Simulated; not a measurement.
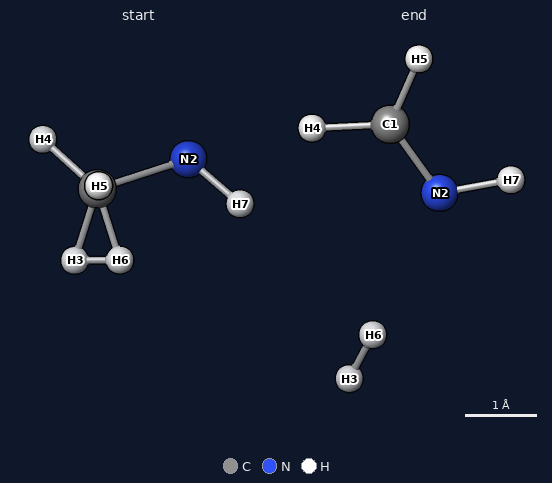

The structure of CH5N before (left) and after (right) a relaxation, at one scale.

The picture is a ball-and-stick view, seen at a tilt.

The calculation used RKS PBE-D4/def2-SVP. Set-up: force threshold 0.03 eV/Å; at most 250 steps.

Question: Describe what moved and what it gained.

Answer: H3 moves most after the best rigid fit: 1.97 Å. Largest moves by element: H 1.97 Å, C 1.05 Å, N 0.80 Å. Near-neighbour distances that change, for instance: C1–H3 1.100 → 4.062 Å, C1–H6 1.060 → 3.331 Å, C1–N2 1.453 → 1.276 Å, H3–H6 0.675 → 0.774 Å. Bonds break: C1–H3 (1.10 → 4.06 Å), C1–H6 (1.06 → 3.33 Å). Bond angles that change, for instance: N2–C1–H5 109.4° → 125.6°, N2–C1–H4 109.4° → 118.8°, H4–C1–H5 106.9° → 115.6°. The energy falls by 580.1 kJ/mol in 33 accepted moves (40 points after the start). Largest force component: 9.7 eV/Å at the start, 0.021 eV/Å at the end. The line search rejected the trial steps at points 10, 15, 19, 25, 26, 30, 33 of the run, counted from 0. The forces were under the threshold at step 34 (counted from 0), but the run went on from there.

The run behind this (7 atoms in its input) needed 23 s on 2 threads of Arm Neoverse V1. The command was `dft run in.yaml --threads 2 --pin off --events-out ev --progress --plain --max-ram 4352MiB`. The host was shared with other jobs. The program was a development build.
